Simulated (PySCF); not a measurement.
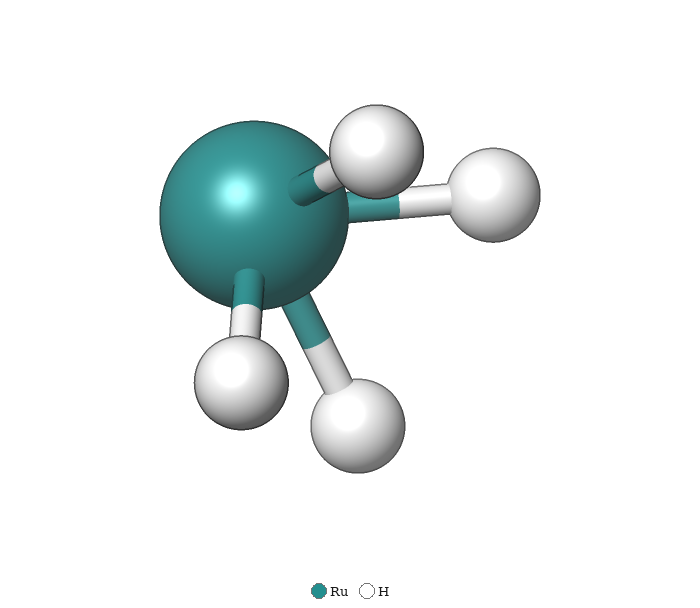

A ball-and-stick model of a molecule.

Charge 0, singlet.

Description:

The molecule is RuH4. This geometry has C4v symmetry.

More results for the same structure follow; atom numbers are the same in all pictures, views and colours differ. The geometry was computed by an optimisation with PBE0/x2c-TZVP (spin-free X2C). Other spin states may lie lower.

Vibrations

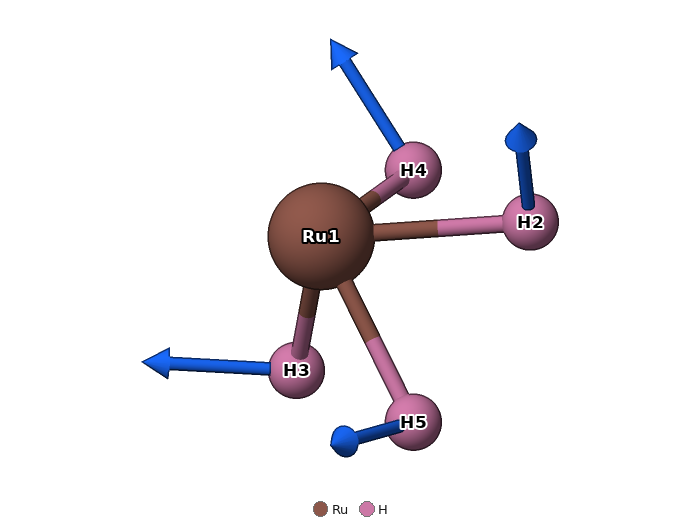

The arrows show one normal mode. Harmonic vibrations computed with RKS-based PBE0, Ru x2c-TZVPall, H x2c-TZVPall; spin-free X2C-1e, Gaussian nucleus; density fitting (PySCF 2.14.0) at a stationary point of the same level.

> Describe the motion.

Mostly H–Ru–H bending.

> At what wavenumber does it lie?

961 cm⁻¹, symmetry a1 in C4v, infrared intensity 2.8 km/mol; it is mode 5 of 9 counted from the lowest.

Electronic properties

Level of theory: RKS-based PBE0, Ru x2c-TZVPall, H x2c-TZVPall; spin-free X2C-1e, Gaussian nucleus; density fitting (PySCF 2.14.0).

> Estimate the HOMO–LUMO gap.

4.61 eV.

> Give the HOMO energy (Kohn–Sham orbital) at this level.

−6.16 eV.

> Estimate the mean static polarisability.

38.1 bohr³.

> Estimate the ideal-gas entropy at 298 K (rigid rotor, harmonic).

233.4 J/(mol K).

Dipole moment

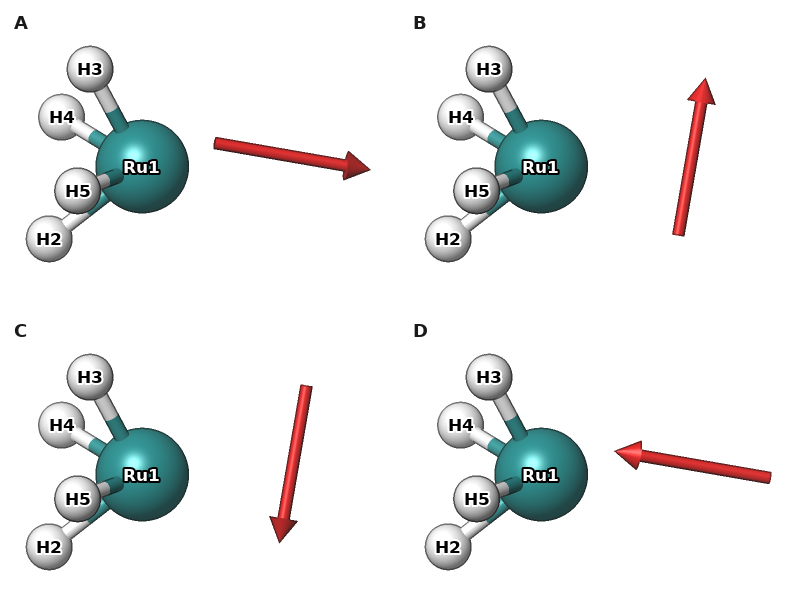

The same molecule four times, each with an arrow. Properties computed with RKS-based PBE0, Ru x2c-TZVPall, H x2c-TZVPall; spin-free X2C-1e, Gaussian nucleus; density fitting (PySCF 2.14.0).

> Which arrow points along the dipole moment, from the negative to the positive end?

A. The dipole moment is 2.92 D; it points from the side of H2, H3, H4, H5 to the side of Ru1 (the outermost atoms at the two ends).

Charges

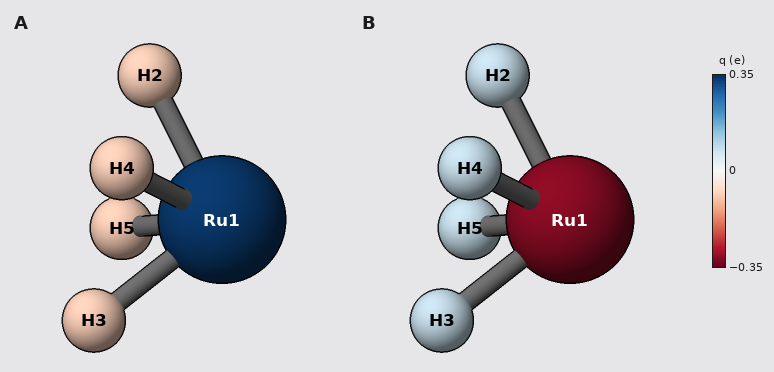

Atomic charges of one calculation by 2 schemes, on one colour scale. Level of theory: PBE0/x2c-TZVP (spin-free X2C) (PySCF 2.14.0).

> The schemes are Mulliken, atomic polar tensor. Which panel shows which?

A atomic polar tensor, B Mulliken.

List the charges (e), one line for each set of equivalent atoms.

```
       atom  atomic polar tensor  Mulliken
        Ru1                 0.34     −0.31
H2, H3, H4…                −0.08      0.08
```

Mulliken values depend strongly on the basis set and can even reverse the polarity of a bond.

The PySCF run behind this (5 atoms in its input) took 19 s on 4 threads (processor not recorded).
